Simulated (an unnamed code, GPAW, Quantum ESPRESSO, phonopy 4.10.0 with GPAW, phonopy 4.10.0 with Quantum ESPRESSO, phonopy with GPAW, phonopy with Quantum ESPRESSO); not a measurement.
**BiH3 (Pm-3m): converging finite-displacement phonons**

Which setting is enough for the force constants of BiH3 (Pm-3m)?

Program: Quantum ESPRESSO 7.5. Level of theory: DFT LDA, scalar-relativistic, plane waves, JTH PAW pseudopotentials (first level). Results are calculated unless marked as measured.

The structure was built from a prototype and need not be the compound's stable phase.

## 1. Starting point

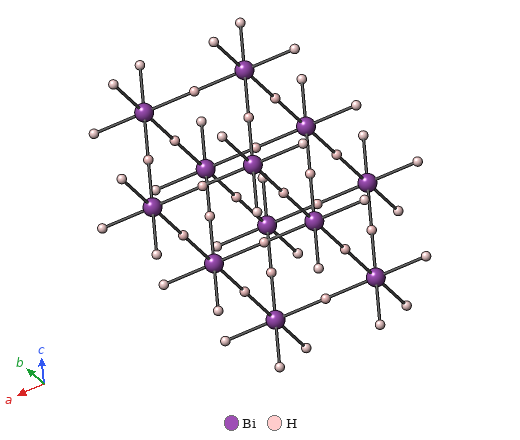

The cell as given, from a free direction (bismuth purple, hydrogen pink). 1×2×1 cells are drawn. Some periodic images of atoms are drawn too.

## 2. A probe with smearing

A cheap run with smearing and empty bands tells whether the crystal has a gap, which sets the smearing width and the k meshes later on.

This step: DFT LDA, scalar-relativistic, plane waves, PAW; PAW set soft_1 (unnamed code).

Contents of input.yaml:

```yaml
crystal:
  lattice:
    - [4.7142, 0.0, 0.0]
    - [0.0, 4.7142, 0.0]
    - [0.0, 0.0, 4.7142]
  atoms:
    - { symbol: Bi, position: [0.0, 0.0, 0.0] }
    - { symbol: H, position: [0.5, 0.0, 0.0] }
    - { symbol: H, position: [0.0, 0.5, 0.0] }
    - { symbol: H, position: [0.0, 0.0, 0.5] }
kpoints:
  mp_grid: { grid: [4, 4, 4] }
hamiltonian:
  xc: lda
  pseudopotentials: { kind: paw, paw: { folder: soft_1 }, xc_functional: pbe }
scf:
  occupations: { method: gaussian, width: 0.1 }
output:
  forces: true
  stress: true
  eigenvalues: true
```

Run with:

```bash
$ dft run input.yaml --threads 4 --pin off --max-ram 9216MiB --backend cpu --events-out ev --progress --plain --runs-dir out
```

Numbers of over 12 decimals in the logs are rounded to 6 here.

What it wrote:

```text
Engine: dft, x86_64-unknown-linux-gnu
Pseudopotentials: kind: paw
Pseudopotential: Bi, paw, valence charge 15, recommended cutoff 420 eV (normal), soft_1/Bi.paw
Pseudopotential: H, paw, valence charge 1, recommended cutoff 420 eV (normal), soft_1/H.paw
Functional definition: SPW92
  exchange = slater_x
  correlation = pw_c
Crystal: 4 atoms, lattice volume = 104.767 Å³
Basis set: ecut = 420 eV, 2103 PW (Γ)
Bands: 13, of which v1, the nominal top of the filled ones, is band 9 counted from 1 (8 counted from 0)
Symmetry: 48 space group operations
Space group: Pm-3m (ITA 221), of the structure as read, at distance tolerance 4.7e-5 Å
k-points: 10 of 64
Non-local potential: Bi, projectors of the file, l = 0: 2, l = 1: 2, l = 2: 2, l = 3: 1
Non-local potential: H, projectors of the file, l = 0: 2, l = 1: 1
PAW form: soft (Blöchl's): semilocal exchange-correlation on the pseudo side does not see the compensation charge
[...]
E_smearing   = -0.011832  (= −TS)
  E_closure    = 0.000000  (closes the sum)
  Σ components = -12131.253692   (vs F -12131.253692, Δ=0.00e0)
--- Forces (eV/Å), atoms counted from 1 ---
  atom   1  Bi    -0.00000000     0.00000000     0.00000000
  atom   2  H     -0.00000000    -0.00000000     0.00000000
  atom   3  H      0.00000000     0.00000000     0.00000000
  atom   4  H      0.00000000     0.00000000     0.00000000
  max |Σ_I F_I| component: 2.92e-31 eV/Å
--- Stress (GPa, compression-positive) ---
       -6.620965       0.000000       0.000000
        0.000000      -6.620965       0.000000
        0.000000       0.000000      -6.620965
  P = ⅓ Tr σ = -6.6210 GPa (-66.210 kbar)
--- Band table (eV; the first three rows and the last of 10) ---
  k-point 0: bands = [... 5 lower, -10.9357, -0.6560, -0.6560, 0.2235, 0.2235, 0.2235, 0.3969, 7.0185]
  k-point 1: bands = [... 5 lower, -10.8201, -2.7172, -0.6118, 0.1354, 0.3339, 0.3339, 3.5490, 6.2871]
  k-point 2: bands = [... 5 lower, -10.6930, -3.7040, -0.5666, 0.2582, 0.4529, 0.4529, 5.0010, 7.0472]
  k-point 9: bands = [... 5 lower, -10.1828, -3.4022, -3.4022, -3.4022, 4.8187, 4.8187, 4.8187, 6.4086]
[key lines of the parts left out:]
SCF converged after 8 iterations
Free energy (F): -12131.253692 eV
Fermi energy:    0.243896 eV
```

It took 1.3 s on 4 threads of AMD EPYC (Zen 3), shared host; peak memory 0.32 GiB; 2.9 s of CPU time.

Worked out from the results:

```
pressure          : -6.621 GPa
volume per atom   : 26.19 Å³
gap on the k-mesh : 0 eV
```

No gap opens on this mesh, so smearing is kept; the start stands at -6.6 GPa.

## 3. Relaxing the cell, Quantum ESPRESSO LDA

A level has its own equilibrium cell, which is sought here; levels that aren't relaxed below take the first one's cell. Plane waves with JTH PAW potentials: the basis doesn't move with the atoms and converges with the cutoff.

This step: DFT LDA, scalar-relativistic, plane waves, JTH PAW pseudopotentials (Quantum ESPRESSO 7.5).

Contents of relax.py:

```python
import os
import numpy as np
from ase.io import read, write
from ase.calculators.espresso import Espresso, EspressoProfile
from ase.constraints import FixSymmetry
from ase.optimize import BFGS
from ase.filters import FrechetCellFilter

def calculator(label):
    return Espresso(profile=EspressoProfile(command='mpirun -n 4 pw.x -nk 4', pseudo_dir=os.path.abspath('pseudo')), directory=label,
                    pseudopotentials={'Bi': 'Bi.upf', 'H': 'H.upf'}, kpts=(10, 10, 10),
                    input_data=dict(ecutwfc=54.0, ecutrho=270.0, occupations='smearing', smearing='fd', degauss=0.00735, conv_thr=1e-10,
                                    mixing_beta=0.7, electron_maxstep=200, tprnfor=True, tstress=True, disk_io='none'))

atoms = read('POSCAR')
atoms.set_constraint(FixSymmetry(atoms, symprec=1e-3))
atoms.calc = calculator('relax')
opt = BFGS(FrechetCellFilter(atoms), trajectory='relax.traj')
if not opt.run(fmax=0.002, steps=80):
    raise RuntimeError('relaxation not converged')
print('cell', atoms.cell.cellpar().round(4), 'volume per atom', round(atoms.get_volume() / len(atoms), 4))
```

Contents of POSCAR:

```
Bi H 
 1.0000000000000000
     4.7141999999999999    0.0000000000000000    0.0000000000000000
     0.0000000000000000    4.7141999999999999    0.0000000000000000
     0.0000000000000000    0.0000000000000000    4.7141999999999999
 Bi  H  
   1   3
Direct
  0.0000000000000000  0.0000000000000000  0.0000000000000000
  0.5000000000000000  0.0000000000000000  0.0000000000000000
  0.0000000000000000  0.5000000000000000  0.0000000000000000
  0.0000000000000000  0.0000000000000000  0.5000000000000000
```

Run with:

```bash
$ python relax.py
```

What it wrote:

```text
[clock times left out]
Step          Energy          fmax
BFGS:    0   -12065.584363        1.214430
BFGS:    1   -12065.645507        1.189094
BFGS:    2   -12066.244003        0.839197
BFGS:    3   -12066.595158        0.357995
BFGS:    4   -12066.644596        0.099103
BFGS:    5   -12066.651610        0.008782
BFGS:    6   -12066.651466        0.001978
cell [ 4.1225  4.1225  4.1225 90.     90.     90.    ] volume per atom 17.5151
```

The steps of the relaxation:

| step | energy less that of the first step (eV) | volume (Å³) |
| --- | --- | --- |
| 1 | 0.0000 | 104.77 |
| 2 | -0.0611 | 103.41 |
| 3 | -0.6596 | 89.01 |
| 4 | -1.0108 | 76.61 |
| 5 | -1.0602 | 68.52 |
| 6 | -1.0672 | 70.20 |
| 7 | -1.0671 | 70.06 |

```
     cell as run  before  after   change
           a (Å)   4.714  4.122  -12.6 %
           b (Å)   4.714  4.122  -12.6 %
           c (Å)   4.714  4.122  -12.6 %
volume (Å³/atom)   26.19  17.52  -33.1 %
```

Final coordinates:

```
Bi H
1.0
     4.12247    0.00000    0.00000
     0.00000    4.12247    0.00000
     0.00000    0.00000    4.12247
Bi H
1 3
Direct
  0.00000 0.00000 0.00000
  0.50000 0.00000 0.00000
  0.00000 0.50000 0.00000
  0.00000 0.00000 0.50000
```

Numbers from this step:

| Quantity | Value |
| --- | --- |
| volume per atom | 17.52 Å³ |

The cutoff is raised for this step, since the stress converges more slowly than the forces and a low one would shrink the cell.

## 4. Displaced cells, Quantum ESPRESSO LDA (own cell)

At the zone centre all cells move alike, so single atoms of the unit cell are moved, by 0.02 Å along the few directions that symmetry leaves unlike. A plane-wave run of another program serves as the yardstick of the series.

Contents of forces.py:

```python
import os
import numpy as np
from ase.io import read, write
from ase.calculators.espresso import Espresso, EspressoProfile
from glob import glob

def calculator(label):
    return Espresso(profile=EspressoProfile(command='mpirun -n 4 pw.x -nk 4', pseudo_dir=os.path.abspath('pseudo')), directory=label,
                    pseudopotentials={'Bi': 'Bi.upf', 'H': 'H.upf'}, kpts=(10, 10, 10),
                    input_data=dict(ecutwfc=40.0, ecutrho=200.0, occupations='smearing', smearing='fd', degauss=0.00735, conv_thr=1e-10,
                                    mixing_beta=0.7, electron_maxstep=200, tprnfor=True, tstress=False, disk_io='none'))

forces = []
for name in sorted(glob('POSCAR-*')):
    atoms = read(name, format='vasp')
    atoms.calc = calculator(name.replace('POSCAR', 'disp'))
    forces.append(atoms.get_forces())
    print(name, 'energy', round(atoms.get_potential_energy(), 6), 'eV  largest force', round(float(abs(forces[-1]).max()), 5), 'eV/A', flush=True)
np.save('forces.npy', np.array(forces))
```

Contents of POSCAR:

```
Bi H 
 1.0000000000000000
     4.1224693000000006    0.0000000000000000    0.0000000000000000
     0.0000000000000000    4.1224693000000006    0.0000000000000000
     0.0000000000000000    0.0000000000000000    4.1224693000000006
 Bi  H  
   1   3
Direct
  0.0000000000000000  0.0000000000000000  0.0000000000000000
  0.5000000000000000  0.0000000000000000  0.0000000000000000
  0.0000000000000000  0.5000000000000000  0.0000000000000000
  0.0000000000000000  0.0000000000000000  0.5000000000000000
```

Contents of displace.py:

```python
import phonopy
from phonopy.interface.calculator import read_crystal_structure, write_supercells_with_displacements

cell, info = read_crystal_structure('POSCAR', interface_mode='vasp')
ph = phonopy.Phonopy(cell, supercell_matrix=[1, 1, 1], primitive_matrix='P')
ph.generate_displacements(distance=0.02)
write_supercells_with_displacements('vasp', ph.supercell, ph.supercells_with_displacements)
ph.save('phonopy_disp.yaml')
print(len(ph.supercells_with_displacements), 'displaced supercells of', len(ph.supercell), 'atoms')
```

Run with:

```bash
$ python displace.py
$ python forces.py
```

What it wrote:

```text
POSCAR-001 energy -12066.618146 eV  largest force 0.11291 eV/A
POSCAR-002 energy -12066.617817 eV  largest force 0.08083 eV/A
```

The largest force components lie between 0.081 and 0.11 eV/Å. The forces are taken at 40 Ry, well under the cutoff of the relaxation, so they carry a larger basis error.

## 5. Force constants by phonopy, Quantum ESPRESSO LDA (own cell)

Forces over shifts give the constants, symmetry fills in the rest, and the drift of the forces is removed so that the acoustic modes vanish at Γ.

Contents of phonons.py:

```python
import numpy as np
import phonopy

ph = phonopy.load('phonopy_disp.yaml', produce_fc=False, is_nac=False)
f = np.load('forces.npy')
ph.forces = f - f.mean(axis=1, keepdims=True)
ph.produce_force_constants()
ph.symmetrize_force_constants()
ph.run_qpoints([[0, 0, 0]])
print('THz', np.round(ph.qpoints.frequencies[0], 3))
ph.set_irreps([0, 0, 0], degeneracy_tolerance=0.05)
ph.show_irreps()
```

Run with:

```bash
$ python phonons.py
```

What it wrote:

```text
THz [-37.257 -37.257 -37.257  -0.     -0.      0.     13.338  13.338  13.338
  13.856  13.856  13.856]

-------------------------------
  Irreducible representations
-------------------------------
q-point: [0. 0. 0.]
Point group: m-3m
Point group at q-point: m-3m

Original rotation matrices:

     1         2         3         4         5         6
 --------  --------  --------  --------  --------  --------
  1  0  0  -1  0  0   0 -1  0   0  1  0  -1  0  0   1  0  0
  0  1  0   0 -1  0   1  0  0  -1  0  0   0 -1  0   0  1  0
  0  0  1   0  0 -1   0  0  1   0  0 -1   0  0  1   0  0 -1

     7         8         9        10        11        12
 --------  --------  --------  --------  --------  --------
  0  1  0   0 -1  0   1  0  0  -1  0  0   0 -1  0   0  1  0
 -1  0  0   1  0  0   0 -1  0   0  1  0  -1  0  0   1  0  0
  0  0  1   0  0 -1   0  0 -1   0  0  1   0  0 -1   0  0  1

    13        14        15        16        17        18
 --------  --------  --------  --------  --------  --------
 -1  0  0   1  0  0   0  1  0   0 -1  0   0  0  1   0  0 -1
  0  1  0   0 -1  0   1  0  0  -1  0  0   1  0  0  -1  0  0
  0  0 -1   0  0  1   0  0 -1   0  0  1   0  1  0   0 -1  0

    19        20        21        22        23        24
 --------  --------  --------  --------  --------  --------
  0  0  1   0  0 -1   0  0  1   0  0 -1   0  0  1   0  0 -1
  0 -1  0   0  1  0  -1  0  0   1  0  0   0  1  0   0 -1  0
  1  0  0  -1  0  0   0 -1  0   0  1  0  -1  0  0   1  0  0

    25        26        27        28        29        30
 --------  --------  --------  --------  --------  --------
  0  0 -1   0  0  1   0  0 -1   0  0  1   0  0 -1   0  0  1
  1  0  0  -1  0  0   0 -1  0   0  1  0  -1  0  0   1  0  0
  0 -1  0   0  1  0  -1  0  0   1  0  0   0  1  0   0 -1  0

    31        32        33        34        35        36
 --------  --------  --------  --------  --------  --------
  0  0 -1   0  0  1   0  1  0   0 -1  0   1  0  0  -1  0  0
[...]
37        38        39        40        41        42
 --------  --------  --------  --------  --------  --------
[...]
43        44        45        46        47        48
 --------  --------  --------  --------  --------  --------
[...]
Transformation matrix:

 1.000  0.000  0.000
 0.000  1.000  0.000
 0.000  0.000  1.000

Rotation matrices after transformation matrix:

     E         i        C4        S4       C4^2       sgh
 --------  --------  --------  --------  --------  --------
[...]
C4        S4       C4^2       sgh       C2        sgd
 --------  --------  --------  --------  --------  --------
[...]
C4^2       sgh       C2        sgd       C3        S6
 --------  --------  --------  --------  --------  --------
[...]
C2        sgd       C3        S6        C4        S4
 --------  --------  --------  --------  --------  --------
[...]
C3        S6        C2        sgd       C3        S6
 --------  --------  --------  --------  --------  --------
[...]
C4        S4        C3        S6        C4        S4
 --------  --------  --------  --------  --------  --------
[...]
0  1  0   0 -1  0   0  0  1   0  0 -1   0  0  1   0  0 -1
  1  0  0  -1  0  0   1  0  0  -1  0  0   0 -1  0   0  1  0

    C3        S6        C2        sgd       C3        S6
 --------  --------  --------  --------  --------  --------
  0 -1  0   0  1  0  -1  0  0   1  0  0   0 -1  0   0  1  0
  0  0  1   0  0 -1   0  0  1   0  0 -1   0  0 -1   0  0  1
 -1  0  0   1  0  0   0  1  0   0 -1  0   1  0  0  -1  0  0

    C2        sgd       C3        S6        C4        S4
 --------  --------  --------  --------  --------  --------
 -1  0  0   1  0  0   0  1  0   0 -1  0   1  0  0  -1  0  0
  0  0 -1   0  0  1   0  0 -1   0  0  1   0  0 -1   0  0  1
  0 -1  0   0  1  0  -1  0  0   1  0  0   0  1  0   0 -1  0

Character table:

  1 ( -37.257): T1u
    ( 3,   0.0) ( 3, 180.0) ( 1,   0.0) ( 1, 180.0) ( 1, 180.0) ( 1,   0.0)
    ( 1,   0.0) ( 1, 180.0) ( 1, 180.0) ( 1,   0.0) ( 1, 180.0) ( 1,   0.0)
    ( 1, 180.0) ( 1,   0.0) ( 1, 180.0) ( 1,   0.0) ( 0,   0.0) ( 0,   0.0)
    ( 1, 180.0) ( 1,   0.0) ( 0,   0.0) ( 0,   0.0) ( 1,   0.0) ( 1, 180.0)
    ( 0,   0.0) ( 0,   0.0) ( 1, 180.0) ( 1,   0.0) ( 0,   0.0) ( 0,   0.0)
    ( 1,   0.0) ( 1, 180.0) ( 0,   0.0) ( 0,   0.0) ( 1,   0.0) ( 1, 180.0)
    ( 0,   0.0) ( 0,   0.0) ( 1, 180.0) ( 1,   0.0) ( 0,   0.0) ( 0,   0.0)
    ( 1, 180.0) ( 1,   0.0) ( 0,   0.0) ( 0,   0.0) ( 1,   0.0) ( 1, 180.0)

  4 (  -0.000): T1u
    ( 3,   0.0) ( 3, 180.0) ( 1,   0.0) ( 1, 180.0) ( 1, 180.0) ( 1,   0.0)
    ( 1,   0.0) ( 1, 180.0) ( 1, 180.0) ( 1,   0.0) ( 1, 180.0) ( 1,   0.0)
    ( 1, 180.0) ( 1,   0.0) ( 1, 180.0) ( 1,   0.0) ( 0,   0.0) ( 0,   0.0)
    ( 1, 180.0) ( 1,   0.0) ( 0,   0.0) ( 0,   0.0) ( 1,   0.0) ( 1, 180.0)
    ( 0,   0.0) ( 0,   0.0) ( 1, 180.0) ( 1,   0.0) ( 0,   0.0) ( 0,   0.0)
    ( 1,   0.0) ( 1, 180.0) ( 0,   0.0) ( 0,   0.0) ( 1,   0.0) ( 1, 180.0)
    ( 0,   0.0) ( 0,   0.0) ( 1, 180.0) ( 1,   0.0) ( 0,   0.0) ( 0,   0.0)
    ( 1, 180.0) ( 1,   0.0) ( 0,   0.0) ( 0,   0.0) ( 1,   0.0) ( 1, 180.0)

  7 (  13.338): T2u
[...]
10 (  13.856): T1u
    ( 3,   0.0) ( 3, 180.0) ( 1,   0.0) ( 1, 180.0) ( 1, 180.0) ( 1,   0.0)
    ( 1,   0.0) ( 1, 180.0) ( 1, 180.0) ( 1,   0.0) ( 1, 180.0) ( 1,   0.0)
    ( 1, 180.0) ( 1,   0.0) ( 1, 180.0) ( 1,   0.0) ( 0,   0.0) ( 0,   0.0)
    ( 1, 180.0) ( 1,   0.0) ( 0,   0.0) ( 0,   0.0) ( 1,   0.0) ( 1, 180.0)
    ( 0,   0.0) ( 0,   0.0) ( 1, 180.0) ( 1,   0.0) ( 0,   0.0) ( 0,   0.0)
    ( 1,   0.0) ( 1, 180.0) ( 0,   0.0) ( 0,   0.0) ( 1,   0.0) ( 1, 180.0)
    ( 0,   0.0) ( 0,   0.0) ( 1, 180.0) ( 1,   0.0) ( 0,   0.0) ( 0,   0.0)
    ( 1, 180.0) ( 1,   0.0) ( 0,   0.0) ( 0,   0.0) ( 1,   0.0) ( 1, 180.0)
```

Worked out from the results:

| Quantity | Value |
| --- | --- |
| highest optical zone-centre mode (no LO-TO term) | 462.2 cm⁻¹ |
| lowest optical zone-centre mode | -1243 cm⁻¹ |

No LO-TO term; unit eigenvectors of the mass-weighted matrix. The modes at Γ (shares of kinetic energy by element, %) (negative means imaginary):

| mode | frequency (cm⁻¹) | symmetry | Bi % | H % |
| --- | --- | --- | --- | --- |
| 1 | -1242.8 | T1u | 0 | 100 |
| 2 | -1242.8 | T1u | 0 | 100 |
| 3 | -1242.8 | T1u | 0 | 100 |
| 4 | 0.0 | T1u | 99 | 1 |
| 5 | 0.0 | T1u | 99 | 1 |
| 6 | 0.0 | T1u | 99 | 1 |
| 7 | 444.9 | T2u | 0 | 100 |
| 8 | 444.9 | T2u | 0 | 100 |
| 9 | 444.9 | T2u | 0 | 100 |
| 10 | 462.2 | T1u | 1 | 99 |
| 11 | 462.2 | T1u | 1 | 99 |
| 12 | 462.2 | T1u | 1 | 99 |

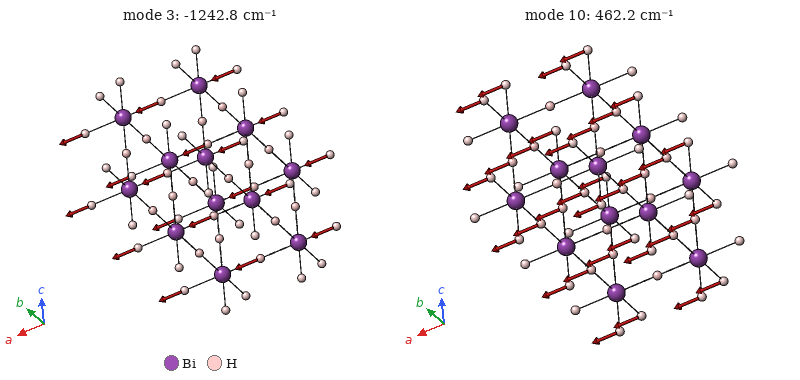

Displacement patterns of modes 3 and 10 at Γ; arrows are exaggerated. 1×2×1 cells are drawn. Some periodic images of atoms are drawn too.

The lowest optical mode at Γ is imaginary, 1243i cm⁻¹.

## 6. Displaced cells, grid spacing 0.13 Å

On a coarse grid the energy ripples as an atom moves between points, which second derivatives magnify. Atomic orbitals (szp(dzp)) on a grid make a smaller and less complete basis than plane waves.

This step: DFT LDA, scalar-relativistic, numerical atomic orbitals (szp(dzp)), GPAW PAW setups (GPAW 26.7.0).

Contents of forces.py:

```python
import os
import numpy as np
from ase.io import read, write
from gpaw import GPAW, FermiDirac
from glob import glob
from ase.parallel import parprint, world

def calculator(label):
    return GPAW(mode='lcao', basis='szp(dzp)', h=0.13, xc='LDA', kpts={'size': (10, 10, 10), 'gamma': True},
                occupations=FermiDirac(0.1), convergence={'density': 1e-7}, maxiter=200, txt=label + '.txt')

forces = []
for name in sorted(glob('POSCAR-*')):
    atoms = read(name, format='vasp')
    atoms.calc = calculator(name.replace('POSCAR', 'disp'))
    forces.append(atoms.get_forces())
    parprint(name, 'energy', round(atoms.get_potential_energy(), 6), 'eV  largest force', round(float(abs(forces[-1]).max()), 5), 'eV/A', flush=True)
if world.rank == 0:
    np.save('forces.npy', np.array(forces))
```

POSCAR is that of step 4.

displace.py is that of step 4.

Run with:

```bash
$ python displace.py
$ mpirun -n 4 gpaw python forces.py
```

What it wrote:

```text
POSCAR-001 energy -12.110743 eV  largest force 0.1218 eV/A
POSCAR-002 energy -12.110165 eV  largest force 0.08779 eV/A
```

The largest force components lie between 0.088 and 0.12 eV/Å.

## 7. Force constants by phonopy, grid spacing 0.13 Å

phonons.py is that of step 5.

Run with:

```bash
$ python phonons.py
```

What it wrote:

```text
THz [-38.484 -38.484 -38.484  -0.     -0.      0.      9.455   9.455   9.455
  11.456  11.456  11.456]

-------------------------------
  Irreducible representations
-------------------------------
q-point: [0. 0. 0.]
Point group: m-3m
Point group at q-point: m-3m

Original rotation matrices:

     1         2         3         4         5         6
 --------  --------  --------  --------  --------  --------
  1  0  0  -1  0  0   0 -1  0   0  1  0  -1  0  0   1  0  0
  0  1  0   0 -1  0   1  0  0  -1  0  0   0 -1  0   0  1  0
  0  0  1   0  0 -1   0  0  1   0  0 -1   0  0  1   0  0 -1

     7         8         9        10        11        12
 --------  --------  --------  --------  --------  --------
[...]
13        14        15        16        17        18
 --------  --------  --------  --------  --------  --------
[...]
37        38        39        40        41        42
[...]
43        44        45        46        47        48
[...]
Transformation matrix:

 1.000  0.000  0.000
 0.000  1.000  0.000
[...]
C4^2       sgh       C2        sgd       C3        S6
[...]
C2        sgd       C3        S6        C4        S4
[...]
C3        S6        C2        sgd       C3        S6
[...]
C4        S4        C3        S6        C4        S4
[...]
C3        S6        C2        sgd       C3        S6
 --------  --------  --------  --------  --------  --------
[...]
C2        sgd       C3        S6        C4        S4
 --------  --------  --------  --------  --------  --------
[...]
0  0 -1   0  0  1   0  0 -1   0  0  1   0  0 -1   0  0  1
  0 -1  0   0  1  0  -1  0  0   1  0  0   0  1  0   0 -1  0

Character table:

  1 ( -38.484): T1u
    ( 3,   0.0) ( 3, 180.0) ( 1,   0.0) ( 1, 180.0) ( 1, 180.0) ( 1,   0.0)
    ( 1,   0.0) ( 1, 180.0) ( 1, 180.0) ( 1,   0.0) ( 1, 180.0) ( 1,   0.0)
    ( 1, 180.0) ( 1,   0.0) ( 1, 180.0) ( 1,   0.0) ( 0,   0.0) ( 0,   0.0)
[...]
4 (  -0.000): T1u
[...]
7 (   9.455): T2u
[...]
10 (  11.456): T1u
[...]
( 0,   0.0) ( 0,   0.0) ( 1, 180.0) ( 1,   0.0) ( 0,   0.0) ( 0,   0.0)
    ( 1, 180.0) ( 1,   0.0) ( 0,   0.0) ( 0,   0.0) ( 1,   0.0) ( 1, 180.0)
```

The highest optical mode goes from 462 cm⁻¹ in the first run to 382 cm⁻¹ in the same cell.

[end of part 1 of 3]

[Host names and launcher messages were left out of these logs when they were recorded.]

[Logs are printed without paths, hosts, clocks, repeated set-up lines and the standing remarks that a program may print on its own settings, such as how far it seeks lower states.]

[Hosts, paths, dates, database ids (printed as entryN), source tags and the programs' standing remarks are cut or masked in the printed files.]
